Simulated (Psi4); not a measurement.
**Energy and gradient calculation, with input and output: BH$_{3}$O$_{3}$**

System: BH$_{3}$O$_{3}$, multiplicity 3.
Method: PBE/def2-SVPD, UKS (Psi4 1.11).

The run did not end well. The geometry is that of the parent species in another charge or spin state. The geometry comes from this level: PBE0-D4/def2-TZVP.

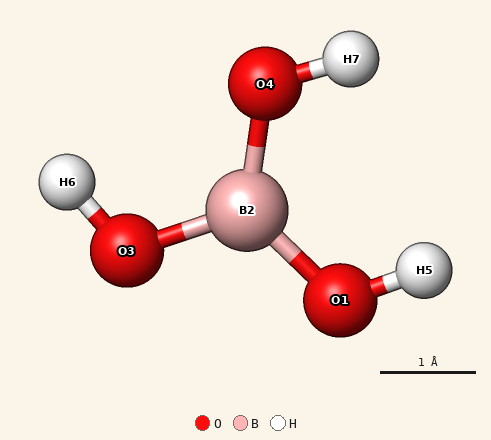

**Figure 1.** The structure (ball-and-stick view, seen at a tilt; atoms are numbered from 1 in the order of the input). Bond lengths as drawn: B–O 1.36 to 1.38 Å and H–O 0.96 Å.

Input file (job.dat):
```
memory 1600 MB

molecule {
  0 3
  O     -1.109700     0.802600     0.321900
  B     -0.012200    -0.006800     0.228700
  O      0.501200    -0.469300     1.400100
  O      0.600700    -0.381300    -0.945400
  H     -1.457400     1.118600    -0.511500
  H      1.266800    -1.028200     1.254500
  H      0.210500    -0.035700    -1.748300
  symmetry c1
  no_reorient
  no_com
}

set {
  basis def2-SVPD
  reference uks
  puream true
  e_convergence 1e-09
  d_convergence 1e-08
  scf_type pk
  dft_radial_points 99
  dft_spherical_points 590
  maxiter 100
}

gradient('pbe')
```

Machine: 1 thread of Intel Xeon (Granite Rapids), 32 GiB of memory available, shared host.

Launch command:
```bash
psi4 -i job.dat -o job.out -n 1
```

The program's output:
```
Psi4 1.11 release

gradient() will perform analytic gradient computation.

   => Loading Basis Set <=

    Name: DEF2-SVPD
    Role: ORBITAL
    Keyword: BASIS

         ---------------------------------------------------------
                                   SCF
                              UKS Reference
                        1 Threads,   1525 MiB Core
         ---------------------------------------------------------

  ==> Geometry <==

    Molecular point group: c1
    Full point group: C1

    Geometry (in Angstrom), charge = 0, multiplicity = 3:

       Center              X                  Y                   Z               Mass
    ------------   -----------------  -----------------  -----------------  -----------------
         O           -1.109700000000     0.802600000000     0.321900000000    15.994914619570
         B           -0.012200000000    -0.006800000000     0.228700000000    11.009305360000
         O            0.501200000000    -0.469300000000     1.400100000000    15.994914619570
         O            0.600700000000    -0.381300000000    -0.945400000000    15.994914619570
         H           -1.457400000000     1.118600000000    -0.511500000000     1.007825032230
         H            1.266800000000    -1.028200000000     1.254500000000     1.007825032230
         H            0.210500000000    -0.035700000000    -1.748300000000     1.007825032230

  Running in c1 symmetry.

  Rotational constants: A =      0.32676  B =      0.31811  C =      0.16119 [cm^-1]
  Rotational constants: A =   9795.93330  B =   9536.58707  C =   4832.26032 [MHz]
  Nuclear repulsion =  116.229634474461250

  Charge       = 0
  Multiplicity = 3
  Electrons    = 32
  Nalpha       = 17
  Nbeta        = 15

  ==> Algorithm <==

  SCF Algorithm Type is PK.
  DIIS enabled.
  MOM disabled.
  Fractional occupation disabled.
  Guess Type is SAD.
  Energy threshold   = 1.00e-09
  Density threshold  = 1.00e-08
  Integral threshold = 1.00e-12

  ==> Primary Basis <==

  Basis Set: DEF2-SVPD
    Blend: DEF2-SVPD
    Number of shells: 47
    Number of basis functions: 113
    Number of Cartesian functions: 121
    Spherical Harmonics?: true
    Max angular momentum: 2

  ==> DFT Potential <==

   => LibXC <=

    Version 7.1.2

   => Composite Functional: PBE <=

    PBE GGA Exchange-Correlation Functional

    Deriv               =              1
    GGA                 =           TRUE
    Meta                =          FALSE

    Exchange Hybrid     =          FALSE
    MP2 Hybrid          =          FALSE

   => Exchange Functionals <=

    1.0000     XC_GGA_X_PBE

   => Correlation Functionals <=

    1.0000     XC_GGA_C_PBE

   => LibXC Density Thresholds  <==

    XC_GGA_C_PBE:  1.00E-12
    XC_GGA_X_PBE:  1.00E-15

   => Molecular Quadrature <=

    Radial Scheme          =       TREUTLER
    Pruning Scheme         =           NONE
    Nuclear Scheme         =       TREUTLER

    Blocking Scheme        =         OCTREE
    BS radius alpha        =              1
    Pruning alpha          =              1
    Radial Points          =             99
    Spherical Points       =            590
    Total Points           =         392821
    Total Blocks           =           2831
    Max Points             =            256
    Max Functions          =            112
    Weights Tolerance      =       1.00E-15

  ==> Integral Setup <==

  Using in-core PK algorithm.
   Calculation information:
      Number of atoms:                   7
      Number of AO shells:              47
      Number of primitives:             77
      Number of atomic orbitals:       121
      Number of basis functions:       113

      Integral cutoff                 1.00e-12
      Number of threads:                 1

  Performing in-core PK
  Using 41492922 doubles for integral storage.
  We computed 630442 shell quartets total.
  Whereas there are 636756 unique shell quartets.

  ==> DiskJK: Disk-Based J/K Matrices <==

    J tasked:                  Yes
    K tasked:                   No
    wK tasked:                  No
    Memory [MiB]:             1029
    Schwarz Cutoff:          1E-12

  Cached 9.1% of DFT collocation blocks in 0.105 [GiB].

  Minimum eigenvalue in the overlap matrix is 2.6911419072E-04.
  Reciprocal condition number of the overlap matrix is 3.0496855641E-05.
    Using symmetric orthogonalization.

  ==> Pre-Iterations <==

  SCF Guess: Superposition of Atomic Densities via on-the-fly atomic UHF (no occupation information).

   -------------------------
    Irrep   Nso     Nmo
   -------------------------
     A        113     113
   -------------------------
    Total     113     113
   -------------------------

  ==> Iterations <==

                        Total Energy        Delta E     RMS |[F,P]|

   @UKS iter SAD:  -251.52102042798896   -2.51521e+02   0.00000e+00
   @UKS iter   1:  -251.26556186682731    2.55459e-01   9.13554e-03 DIIS/ADIIS
   @UKS iter   2:  -248.07330221528267    3.19226e+00   2.29042e-02 DIIS/ADIIS
   @UKS iter   3:  -251.54874389814029   -3.47544e+00   6.09605e-03 DIIS/ADIIS
   @UKS iter   4:  -251.39546269950159    1.53281e-01   7.80098e-03 DIIS/ADIIS
   @UKS iter   5:  -251.69443960792438   -2.98977e-01   3.66910e-03 DIIS/ADIIS
   @UKS iter   6:  -251.70512392043770   -1.06843e-02   3.51947e-03 DIIS/ADIIS
   @UKS iter   7:  -251.74189821839019   -3.67743e-02   2.55827e-03 DIIS/ADIIS
   @UKS iter   8:  -251.74779503309711   -5.89681e-03   2.39275e-03 DIIS/ADIIS
   @UKS iter   9:  -251.75825958825220   -1.04646e-02   2.07705e-03 DIIS/ADIIS
[... 81 lines of further cycles ...]
   @UKS iter  91:  -251.75442115860503   -6.26238e-02   2.25879e-03 DIIS/ADIIS
   @UKS iter  92:  -251.73949560957502    1.49255e-02   2.54919e-03 DIIS/ADIIS
   @UKS iter  93:  -251.73533001997941    4.16559e-03   2.69910e-03 DIIS/ADIIS
   @UKS iter  94:  -251.73471213450046    6.17885e-04   2.67625e-03 DIIS/ADIIS
   @UKS iter  95:  -251.74057049661039   -5.85836e-03   2.53902e-03 DIIS/ADIIS
   @UKS iter  96:  -251.73792304449867    2.64745e-03   2.68434e-03 DIIS/ADIIS
   @UKS iter  97:  -251.74759527181840   -9.67223e-03   2.27752e-03 DIIS/ADIIS
   @UKS iter  98:  -251.72218394606870    2.54113e-02   3.09004e-03 DIIS/ADIIS
   @UKS iter  99:  -251.71296144252776    9.22250e-03   3.29103e-03 DIIS/ADIIS
   @UKS iter 100:  -251.71872377162163   -5.76233e-03   3.17477e-03 DIIS/ADIIS

PsiException: Could not converge SCF iterations in 100 iterations.

  Failed to converge.

psi4.driver.p4util.exceptions.SCFConvergenceError: Could not converge SCF iterations in 100 iterations.

Printing out the relevant lines from the Psithon --> Python processed input file:
    core.set_global_option("D_CONVERGENCE", 1e-08)
    core.set_global_option("SCF_TYPE", "pk")
    core.set_global_option("DFT_RADIAL_POINTS", 99)
    core.set_global_option("DFT_SPHERICAL_POINTS", 590)
    core.set_global_option("MAXITER", 100)
--> gradient('pbe')

!-------------------------------------------------------!
!                                                       !
!  Could not converge SCF iterations in 100 iterations. !
!                                                       !
!-------------------------------------------------------!

    Psi4 run time: 0:02:54.92
```

What the run reported:

| quantity | value |
| --- | --- |
| outcome | not converged |
| wall time | 2.9 min |
| peak memory | 0.65 GiB |

What went wrong:

The run did not converge: “Could not converge SCF iterations in 100 iterations.” Its last values are not results.
